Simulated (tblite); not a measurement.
**Run report: C2H7BOSi, geometry relaxation (part 1 of 2)**

The run: geometry relaxation of C2H7BOSi. Method and program: GFN2-xTB geometry optimisation, gas phase (tblite 0.8.0).

It belongs to a series of runs on one base structure; here: H on C replaced by BH2.

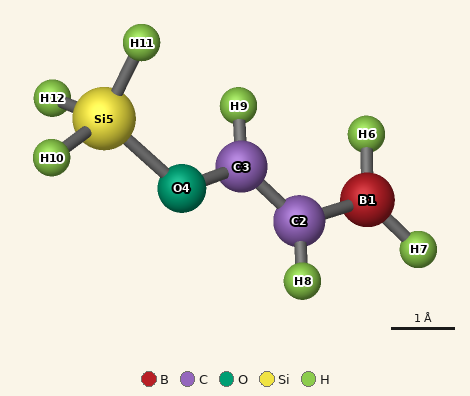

*The structure as given in the input (ball-and-stick view, seen at a tilt; atoms are numbered from 1 in the order of the input).*

Bond lengths as drawn: B–C 1.58 Å, B–H 1.17 to 1.18 Å, C–C 1.32 Å, C–H 1.07 to 1.08 Å, C–O 1.40 Å, H–Si 1.46 to 1.47 Å and O–Si 1.74 Å.

**Input**
```
{"job": {"kind": "relax", "xc": "GFN2-xTB", "basis": "xTB"}, "charge": 0, "multiplicity": 1}
B      2.693900     0.212700     0.478900
C      1.444700    -0.187300    -0.397900
C      0.213700     0.011400     0.035800
O     -0.867200    -0.356000    -0.781800
Si    -2.513600    -0.114600    -0.257800
H      2.533900     0.720300     1.535700
H      3.778100     0.020600     0.072200
H      1.630100    -0.647600    -1.348000
H      0.025300     0.472900     0.999000
H     -3.430600    -0.605900    -1.302300
H     -2.758700    -0.846800     0.985100
H     -2.748400     1.319500    -0.044700
```

The first line tells a small driver script what to run in tblite; the rest is the geometry in Å.

Hardware: 1 CPU thread, shared host.

Command:
```bash
OMP_NUM_THREADS=1 python <driver script> task.json out
```

**Output**
```
step      E/eV     max force
  0    -405.04480    2.448
  1    -405.21274    1.448
  2    -405.27058    0.659
  3    -405.29575    0.506
  4    -405.30983    0.440
  5    -405.31963    0.396
  6    -405.33537    0.371
  7    -405.35363    0.498
  8    -405.36881    0.447
  9    -405.37665    0.237
 10    -405.38112    0.201
 11    -405.38418    0.189
 12    -405.38722    0.169
 13    -405.38934    0.114
 14    -405.39076    0.115
 15    -405.39185    0.099
 16    -405.39287    0.081
 17    -405.39365    0.069
 18    -405.39424    0.060
 19    -405.39480    0.091
 20    -405.39552    0.118
 21    -405.39646    0.111
 22    -405.39753    0.116
 23    -405.39857    0.098
 24    -405.39951    0.086
 25    -405.40034    0.097
 26    -405.40111    0.090
 27    -405.40190    0.089
 28    -405.40265    0.091
 29    -405.40325    0.065
 30    -405.40363    0.044
 31    -405.40388    0.040
 32    -405.40414    0.054
 33    -405.40450    0.072
 34    -405.40498    0.069
 35    -405.40545    0.071
 36    -405.40581    0.056
 37    -405.40612    0.051
 38    -405.40639    0.041
 39    -405.40658    0.034
 40    -405.40671    0.032
 41    -405.40678    0.022
 42    -405.40685    0.026
 43    -405.40691    0.025
 44    -405.40695    0.016
 45    -405.40696    0.007
```

**Trajectory as extended XYZ (Å, eV, eV/Å), 39 of the 46 frames kept, from step=0 to step=45**
```
12
Properties=species:S:1:pos:R:3:forces:R:3 step=0 energy=-405.04480
B     2.6939    0.2127    0.4789   -0.6910  -0.0890  -0.3190
C     1.4447   -0.1873   -0.3979    2.0740   0.3190   0.9200
C     0.2137    0.0114    0.0358   -1.8250  -0.4830  -1.2980
O    -0.8672   -0.3560   -0.7818   -0.9200   0.8920   2.0860
Si   -2.5136   -0.1146   -0.2578    1.1930  -0.1940  -0.6820
H     2.5339    0.7203    1.5357    0.0280  -0.1600  -0.3000
H     3.7781    0.0206    0.0722   -0.1490   0.0120   0.0550
H     1.6301   -0.6476   -1.3480   -0.2710  -0.1180  -0.3270
H     0.0253    0.4729    0.9990   -0.3080  -0.1190  -0.2180
H    -3.4306   -0.6059   -1.3023    0.5480   0.0330   0.0820
H    -2.7587   -0.8468    0.9851    0.1620  -0.0040   0.0040
H    -2.7484    1.3195   -0.0447    0.1580  -0.0900  -0.0020
12
Properties=species:S:1:pos:R:3:forces:R:3 step=1 energy=-405.21274
B     2.6840    0.2115    0.4743   -0.0200   0.0550   0.0250
C     1.4743   -0.1827   -0.3847   -0.6950   0.0760   0.3470
C     0.1876    0.0045    0.0172    0.6990  -0.1890  -0.5950
O    -0.8804   -0.3433   -0.7520   -0.7680   0.4730   1.1330
Si   -2.4966   -0.1174   -0.2675    0.5040  -0.0440  -0.1970
H     2.5343    0.7180    1.5314   -0.0130  -0.1270  -0.2390
H     3.7759    0.0208    0.0729   -0.2180   0.0230   0.0720
H     1.6262   -0.6492   -1.3527   -0.1410   0.0440   0.0280
H     0.0209    0.4712    0.9959   -0.2750  -0.2190  -0.4370
H    -3.4227   -0.6054   -1.3012    0.5690   0.0050   0.0170
H    -2.7564   -0.8468    0.9851    0.1850   0.0620  -0.1260
H    -2.7461    1.3182   -0.0448    0.1720  -0.1610  -0.0270
12
Properties=species:S:1:pos:R:3:forces:R:3 step=2 energy=-405.27058
B     2.6806    0.2120    0.4734    0.0870   0.0660   0.0830
C     1.4714   -0.1800   -0.3747   -0.2710  -0.2990  -0.5210
C     0.1917   -0.0009    0.0012    0.1130   0.2640   0.4570
O    -0.8977   -0.3311   -0.7232   -0.2130   0.1410   0.3760
Si   -2.4826   -0.1190   -0.2739   -0.1170   0.0900   0.1990
H     2.5342    0.7151    1.5260   -0.0320  -0.0620  -0.1130
H     3.7715    0.0212    0.0744   -0.1920   0.0090   0.0350
H     1.6226   -0.6490   -1.3537   -0.0970   0.1470   0.2640
H     0.0148    0.4669    0.9873   -0.1440  -0.2550  -0.5280
H    -3.4105   -0.6052   -1.3005    0.5430  -0.0270  -0.0560
H    -2.7525   -0.8458    0.9830    0.1700   0.0830  -0.1650
H    -2.7424    1.3150   -0.0452    0.1520  -0.1580  -0.0310
12
Properties=species:S:1:pos:R:3:forces:R:3 step=4 energy=-405.30983
B     2.6777    0.2131    0.4723   -0.1570  -0.0510  -0.1160
C     1.4642   -0.1869   -0.3830    0.0350   0.0070   0.0170
C     0.1945    0.0040    0.0055   -0.0630   0.0010   0.0190
O    -0.9106   -0.3194   -0.6934    0.0920  -0.0420  -0.0640
Si   -2.4834   -0.1154   -0.2674   -0.1810   0.0910   0.2210
H     2.5323    0.7116    1.5197   -0.0700   0.0050   0.0140
H     3.7623    0.0216    0.0762   -0.0450  -0.0140  -0.0250
H     1.6166   -0.6455   -1.3489   -0.0590  -0.0650  -0.1470
H     0.0054    0.4572    0.9673   -0.0700   0.0990   0.1960
H    -3.3799   -0.6068   -1.3038    0.3930  -0.0840  -0.1780
H    -2.7434   -0.8422    0.9761    0.0690  -0.0210   0.0470
H    -2.7343    1.3080   -0.0465    0.0560   0.0730   0.0190
12
Properties=species:S:1:pos:R:3:forces:R:3 step=5 energy=-405.31963
B     2.6732    0.2123    0.4693   -0.1210  -0.0370  -0.0700
C     1.4618   -0.1890   -0.3853    0.0610   0.0430   0.0580
C     0.1947    0.0057    0.0074   -0.1230  -0.0490  -0.0560
O    -0.9124   -0.3166   -0.6855    0.0010  -0.0630  -0.1260
Si   -2.4883   -0.1121   -0.2600    0.0230   0.0420   0.0830
H     2.5300    0.7106    1.5181   -0.0810  -0.0010  -0.0040
H     3.7582    0.0215    0.0762   -0.0250  -0.0190  -0.0400
H     1.6134   -0.6459   -1.3507   -0.0670  -0.0840  -0.1750
H     0.0007    0.4563    0.9652   -0.0250   0.1600   0.3190
H    -3.3610   -0.6093   -1.3090    0.3250  -0.0960  -0.2040
H    -2.7388   -0.8415    0.9748    0.0190  -0.0790   0.1690
H    -2.7304    1.3074   -0.0465    0.0120   0.1840   0.0460
12
Properties=species:S:1:pos:R:3:forces:R:3 step=6 energy=-405.33537
B     2.6644    0.2106    0.4637   -0.0240  -0.0090   0.0160
C     1.4574   -0.1922   -0.3893    0.0100   0.0660   0.0620
C     0.1932    0.0079    0.0106   -0.1810  -0.0740  -0.0690
O    -0.9162   -0.3135   -0.6751   -0.0810  -0.0700  -0.1650
Si   -2.4948   -0.1059   -0.2467    0.2650  -0.0350  -0.1300
H     2.5245    0.7088    1.5148   -0.0960  -0.0130  -0.0370
H     3.7507    0.0208    0.0753   -0.0070  -0.0240  -0.0570
H     1.6064   -0.6478   -1.3566   -0.0910  -0.0730  -0.1370
H    -0.0073    0.4577    0.9676    0.0660   0.1650   0.3260
H    -3.3225   -0.6154   -1.3220    0.2350  -0.0930  -0.1990
H    -2.7310   -0.8422    0.9768   -0.0500  -0.1400   0.3100
H    -2.7236    1.3106   -0.0454   -0.0470   0.2990   0.0810
12
Properties=species:S:1:pos:R:3:forces:R:3 step=7 energy=-405.35363
B     2.6533    0.2083    0.4572    0.0670   0.0110   0.0770
C     1.4503   -0.1956   -0.3946   -0.0820   0.0810   0.0570
C     0.1885    0.0103    0.0154   -0.1700  -0.0730  -0.0450
O    -0.9216   -0.3110   -0.6656   -0.0940  -0.0520  -0.1520
Si   -2.4995   -0.0984   -0.2316    0.3880  -0.1030  -0.2940
H     2.5153    0.7062    1.5100   -0.1080  -0.0220  -0.0610
H     3.7408    0.0194    0.0731    0.0120  -0.0270  -0.0710
H     1.5955   -0.6514   -1.3660   -0.1310  -0.0280  -0.0250
H    -0.0160    0.4621    0.9757    0.1640   0.1040   0.1970
H    -3.2678   -0.6251   -1.3425    0.1530  -0.0600  -0.1310
H    -2.7218   -0.8457    0.9852   -0.1050  -0.1340   0.3440
H    -2.7158    1.3203   -0.0424   -0.0940   0.3040   0.1030
12
Properties=species:S:1:pos:R:3:forces:R:3 step=8 energy=-405.36881
B     2.6437    0.2061    0.4519    0.0910   0.0070   0.0730
C     1.4413   -0.1977   -0.3993   -0.1160   0.0800   0.0540
C     0.1815    0.0118    0.0207   -0.0880  -0.0470  -0.0070
O    -0.9265   -0.3102   -0.6604   -0.0320  -0.0220  -0.0970
Si   -2.4995   -0.0927   -0.2211    0.3230  -0.1180  -0.2850
H     2.5044    0.7035    1.5047   -0.1060  -0.0200  -0.0590
H     3.7316    0.0176    0.0695    0.0230  -0.0280  -0.0740
H     1.5826   -0.6551   -1.3750   -0.1690   0.0320   0.1060
H    -0.0210    0.4679    0.9862    0.2110   0.0130   0.0140
H    -3.2122   -0.6354   -1.3643    0.0870  -0.0130  -0.0350
H    -2.7148   -0.8509    0.9988   -0.1190  -0.0350   0.2140
H    -2.7100    1.3344   -0.0377   -0.1050   0.1520   0.0970
12
Properties=species:S:1:pos:R:3:forces:R:3 step=9 energy=-405.37665
B     2.6409    0.2049    0.4505    0.0560  -0.0080   0.0260
C     1.4356   -0.1969   -0.4002   -0.0670   0.0590   0.0460
C     0.1768    0.0118    0.0233   -0.0010  -0.0120   0.0220
O    -0.9275   -0.3109   -0.6616    0.0440  -0.0050  -0.0500
Si   -2.4951   -0.0922   -0.2208    0.1660  -0.0610  -0.1230
H     2.4976    0.7022    1.5018   -0.0910  -0.0130  -0.0390
H     3.7283    0.0162    0.0665    0.0160  -0.0250  -0.0640
H     1.5740   -0.6563   -1.3772   -0.1730   0.0580   0.1520
H    -0.0190    0.4710    0.9918    0.1770  -0.0370  -0.0800
H    -3.1866   -0.6402   -1.3746    0.0500  -0.0010  -0.0110
H    -2.7141   -0.8536    1.0084   -0.0950   0.0670   0.0480
H    -2.7095    1.3431   -0.0338   -0.0830  -0.0210   0.0730
12
Properties=species:S:1:pos:R:3:forces:R:3 step=11 energy=-405.38418
B     2.6418    0.2035    0.4504    0.0020  -0.0130  -0.0280
C     1.4311   -0.1927   -0.3971    0.0620   0.0080   0.0270
C     0.1738    0.0108    0.0255    0.0780   0.0280   0.0230
O    -0.9236   -0.3127   -0.6676    0.0920   0.0090   0.0120
Si   -2.4851   -0.0946   -0.2258   -0.0700   0.0220   0.0810
H     2.4887    0.7012    1.4987   -0.0450  -0.0030  -0.0050
H     3.7278    0.0140    0.0609   -0.0070  -0.0160  -0.0350
H     1.5596   -0.6544   -1.3713   -0.1120   0.0250   0.0560
H    -0.0080    0.4720    0.9934    0.0400  -0.0240  -0.0350
H    -3.1711   -0.6433   -1.3817    0.0370  -0.0040  -0.0130
H    -2.7195   -0.8509    1.0161   -0.0410   0.1430  -0.1160
H    -2.7144    1.3463   -0.0274   -0.0350  -0.1760   0.0330
12
Properties=species:S:1:pos:R:3:forces:R:3 step=12 energy=-405.38722
B     2.6422    0.2025    0.4497    0.0030  -0.0020  -0.0240
C     1.4305   -0.1906   -0.3949    0.0900  -0.0180   0.0050
C     0.1743    0.0110    0.0269    0.0720   0.0360   0.0180
O    -0.9203   -0.3128   -0.6689    0.0600   0.0150   0.0380
Si   -2.4811   -0.0952   -0.2263   -0.1040   0.0160   0.0610
H     2.4830    0.7003    1.4967   -0.0160   0.0000   0.0060
H     3.7271    0.0124    0.0573   -0.0070  -0.0110  -0.0190
H     1.5492   -0.6527   -1.3669   -0.0550  -0.0130  -0.0370
H    -0.0017    0.4717    0.9928   -0.0260   0.0120   0.0420
H    -3.1613   -0.6450   -1.3858    0.0360   0.0010  -0.0020
H    -2.7231   -0.8457    1.0168   -0.0290   0.1230  -0.1120
H    -2.7176    1.3432   -0.0233   -0.0250  -0.1590   0.0220
12
Properties=species:S:1:pos:R:3:forces:R:3 step=13 energy=-405.38934
B     2.6424    0.2018    0.4487    0.0160   0.0080  -0.0100
C     1.4310   -0.1895   -0.3935    0.0680  -0.0330  -0.0190
C     0.1759    0.0120    0.0283    0.0460   0.0370   0.0230
O    -0.9176   -0.3121   -0.6679    0.0210   0.0200   0.0520
Si   -2.4797   -0.0953   -0.2257   -0.0660  -0.0090  -0.0070
H     2.4781    0.6995    1.4948    0.0070   0.0020   0.0110
H     3.7259    0.0110    0.0542    0.0060  -0.0070  -0.0080
H     1.5399   -0.6518   -1.3646   -0.0060  -0.0380  -0.0940
H     0.0019    0.4717    0.9932   -0.0530   0.0380   0.0930
H    -3.1507   -0.6466   -1.3896    0.0240   0.0010   0.0020
H    -2.7259   -0.8398    1.0158   -0.0330   0.0770  -0.0620
H    -2.7201    1.3384   -0.0197   -0.0300  -0.0940   0.0190
12
Properties=species:S:1:pos:R:3:forces:R:3 step=14 energy=-405.39076
B     2.6426    0.2015    0.4477    0.0230   0.0100  -0.0020
C     1.4322   -0.1897   -0.3932    0.0200  -0.0350  -0.0350
C     0.1778    0.0135    0.0300    0.0200   0.0320   0.0340
O    -0.9159   -0.3109   -0.6655   -0.0030   0.0240   0.0560
Si   -2.4798   -0.0954   -0.2252   -0.0010  -0.0300  -0.0650
H     2.4747    0.6989    1.4936    0.0210   0.0010   0.0090
H     3.7248    0.0099    0.0519    0.0230  -0.0040  -0.0020
H     1.5333   -0.6520   -1.3650    0.0220  -0.0420  -0.1000
H     0.0031    0.4723    0.9950   -0.0450   0.0430   0.0970
H    -3.1415   -0.6479   -1.3926    0.0050  -0.0060  -0.0100
H    -2.7281   -0.8345    1.0142   -0.0450   0.0270  -0.0020
H    -2.7220    1.3336   -0.0168   -0.0410  -0.0220   0.0190
12
Properties=species:S:1:pos:R:3:forces:R:3 step=15 energy=-405.39185
B     2.6430    0.2014    0.4469    0.0200   0.0040  -0.0050
C     1.4332   -0.1906   -0.3939   -0.0210  -0.0250  -0.0350
C     0.1797    0.0153    0.0320    0.0030   0.0230   0.0420
O    -0.9146   -0.3096   -0.6624   -0.0090   0.0270   0.0550
Si   -2.4801   -0.0960   -0.2257    0.0460  -0.0330  -0.0810
H     2.4726    0.6984    1.4928    0.0310  -0.0020   0.0010
H     3.7245    0.0091    0.0502    0.0350   0.0000   0.0030
H     1.5288   -0.6529   -1.3672    0.0320  -0.0290  -0.0670
H     0.0029    0.4736    0.9980   -0.0200   0.0320   0.0670
H    -3.1342   -0.6491   -1.3952   -0.0140  -0.0160  -0.0320
H    -2.7304   -0.8301    1.0129   -0.0540  -0.0090   0.0370
H    -2.7242    1.3298   -0.0144   -0.0490   0.0280   0.0160
12
Properties=species:S:1:pos:R:3:forces:R:3 step=17 energy=-405.39365
B     2.6449    0.2011    0.4447    0.0030  -0.0160  -0.0260
C     1.4340   -0.1929   -0.3963   -0.0340   0.0090  -0.0010
C     0.1832    0.0193    0.0379   -0.0020  -0.0040   0.0270
O    -0.9116   -0.3063   -0.6557   -0.0010   0.0230   0.0360
Si   -2.4788   -0.0983   -0.2302    0.0240   0.0000  -0.0070
H     2.4712    0.6976    1.4917    0.0430  -0.0130  -0.0290
H     3.7264    0.0077    0.0477    0.0290   0.0070   0.0140
H     1.5232   -0.6555   -1.3733    0.0210   0.0140   0.0330
H     0.0028    0.4771    1.0062    0.0360  -0.0010  -0.0120
H    -3.1250   -0.6520   -1.4015   -0.0260  -0.0290  -0.0570
H    -2.7380   -0.8231    1.0124   -0.0480  -0.0340   0.0280
H    -2.7311    1.3245   -0.0096   -0.0460   0.0430  -0.0070
12
Properties=species:S:1:pos:R:3:forces:R:3 step=18 energy=-405.39424
B     2.6460    0.2007    0.4435    0.0030  -0.0180  -0.0270
C     1.4339   -0.1933   -0.3970   -0.0080   0.0190   0.0160
C     0.1845    0.0205    0.0405    0.0020  -0.0110   0.0110
O    -0.9102   -0.3048   -0.6531   -0.0060   0.0150   0.0230
Si   -2.4778   -0.0994   -0.2325   -0.0280   0.0140   0.0300
H     2.4723    0.6972    1.4909    0.0440  -0.0160  -0.0360
H     3.7282    0.0075    0.0473    0.0170   0.0080   0.0140
H     1.5225   -0.6560   -1.3746    0.0100   0.0230   0.0540
H     0.0038    0.4784    1.0090    0.0470  -0.0060  -0.0220
H    -3.1249   -0.6534   -1.4044   -0.0080  -0.0220  -0.0420
H    -2.7422   -0.8215    1.0126   -0.0370  -0.0270  -0.0010
H    -2.7350    1.3235   -0.0083   -0.0370   0.0200  -0.0200
12
Properties=species:S:1:pos:R:3:forces:R:3 step=19 energy=-405.39480
B     2.6473    0.2000    0.4421    0.0110  -0.0150  -0.0200
C     1.4339   -0.1933   -0.3971    0.0190   0.0210   0.0270
C     0.1857    0.0213    0.0428    0.0010  -0.0130  -0.0050
O    -0.9091   -0.3032   -0.6504   -0.0180   0.0070   0.0110
Si   -2.4774   -0.1003   -0.2343   -0.0750   0.0210   0.0470
H     2.4744    0.6965    1.4895    0.0420  -0.0150  -0.0340
H     3.7305    0.0075    0.0472    0.0070   0.0050   0.0080
H     1.5224   -0.6561   -1.3746    0.0000   0.0240   0.0530
H     0.0058    0.4795    1.0110    0.0490  -0.0040  -0.0150
H    -3.1258   -0.6549   -1.4074    0.0170  -0.0090  -0.0140
H    -2.7469   -0.8206    1.0127   -0.0260  -0.0190  -0.0290
H    -2.7394    1.3229   -0.0076   -0.0270  -0.0030  -0.0300
12
Properties=species:S:1:pos:R:3:forces:R:3 step=20 energy=-405.39552
B     2.6491    0.1988    0.4399    0.0230  -0.0060  -0.0040
C     1.4342   -0.1929   -0.3969    0.0380   0.0180   0.0310
C     0.1871    0.0221    0.0457   -0.0050  -0.0100  -0.0200
O    -0.9085   -0.3009   -0.6464   -0.0350  -0.0030   0.0000
Si   -2.4784   -0.1010   -0.2358   -0.1070   0.0200   0.0460
H     2.4779    0.6954    1.4870    0.0360  -0.0080  -0.0190
H     3.7333    0.0075    0.0473    0.0020  -0.0010  -0.0060
H     1.5221   -0.6557   -1.3737   -0.0070   0.0160   0.0340
H     0.0092    0.4807    1.0133    0.0450   0.0020   0.0040
H    -3.1262   -0.6570   -1.4114    0.0460   0.0090   0.0240
H    -2.7533   -0.8200    1.0124   -0.0160  -0.0140  -0.0510
H    -2.7454    1.3222   -0.0073   -0.0190  -0.0220  -0.0390
12
Properties=species:S:1:pos:R:3:forces:R:3 step=21 energy=-405.39646
B     2.6520    0.1972    0.4367    0.0360   0.0060   0.0170
C     1.4347   -0.1922   -0.3961    0.0380   0.0080   0.0270
C     0.1889    0.0230    0.0493   -0.0160  -0.0010  -0.0290
O    -0.9088   -0.2975   -0.6403   -0.0510  -0.0120  -0.0070
Si   -2.4814   -0.1015   -0.2368   -0.1060   0.0130   0.0290
H     2.4831    0.6936    1.4831    0.0280   0.0060   0.0110
H     3.7370    0.0075    0.0472    0.0040  -0.0120  -0.0280
H     1.5212   -0.6550   -1.3721   -0.0120   0.0020   0.0010
H     0.0144    0.4824    1.0164    0.0360   0.0090   0.0250
H    -3.1241   -0.6599   -1.4171    0.0680   0.0280   0.0610
H    -2.7622   -0.8195    1.0112   -0.0100  -0.0150  -0.0610
H    -2.7538    1.3211   -0.0076   -0.0140  -0.0300  -0.0470
12
Properties=species:S:1:pos:R:3:forces:R:3 step=22 energy=-405.39753
B     2.6557    0.1952    0.4331    0.0380   0.0170   0.0350
C     1.4355   -0.1914   -0.3950    0.0180  -0.0040   0.0140
C     0.1906    0.0243    0.0534   -0.0270   0.0110  -0.0260
O    -0.9104   -0.2934   -0.6323   -0.0530  -0.0160  -0.0070
Si   -2.4866   -0.1016   -0.2372   -0.0620   0.0040   0.0040
H     2.4896    0.6914    1.4785    0.0190   0.0230   0.0490
H     3.7412    0.0072    0.0464    0.0110  -0.0250  -0.0540
H     1.5194   -0.6541   -1.3702   -0.0130  -0.0120  -0.0300
H     0.0212    0.4847    1.0206    0.0230   0.0110   0.0370
H    -3.1180   -0.6632   -1.4235    0.0730   0.0380   0.0820
H    -2.7727   -0.8194    1.0090   -0.0120  -0.0230  -0.0540
H    -2.7641    1.3197   -0.0087   -0.0160  -0.0230  -0.0500
12
Properties=species:S:1:pos:R:3:forces:R:3 step=24 energy=-405.39951
B     2.6632    0.1925    0.4279    0.0020   0.0180   0.0330
C     1.4362   -0.1905   -0.3929   -0.0330  -0.0150  -0.0120
C     0.1919    0.0276    0.0601   -0.0120   0.0240   0.0070
O    -0.9162   -0.2865   -0.6170    0.0040  -0.0050   0.0100
Si   -2.4980   -0.1011   -0.2365    0.0700  -0.0010  -0.0120
H     2.5015    0.6887    1.4729    0.0170   0.0350   0.0770
H     3.7487    0.0048    0.0411    0.0010  -0.0350  -0.0740
H     1.5142   -0.6532   -1.3687   -0.0090  -0.0140  -0.0320
H     0.0343    0.4892    1.0299   -0.0040  -0.0010   0.0120
H    -3.0990   -0.6681   -1.4325    0.0210   0.0210   0.0420
H    -2.7922   -0.8211    1.0030   -0.0270  -0.0460  -0.0090
H    -2.7832    1.3169   -0.0133   -0.0290   0.0190  -0.0420
```

Time and hardware: the GFN2-xTB geometry optimisation behind this (12 atoms in its input) took 0.31 s (wall time) on one thread of Arm Neoverse N1, with a peak memory of 0.18 GiB. The machine was shared with other jobs.
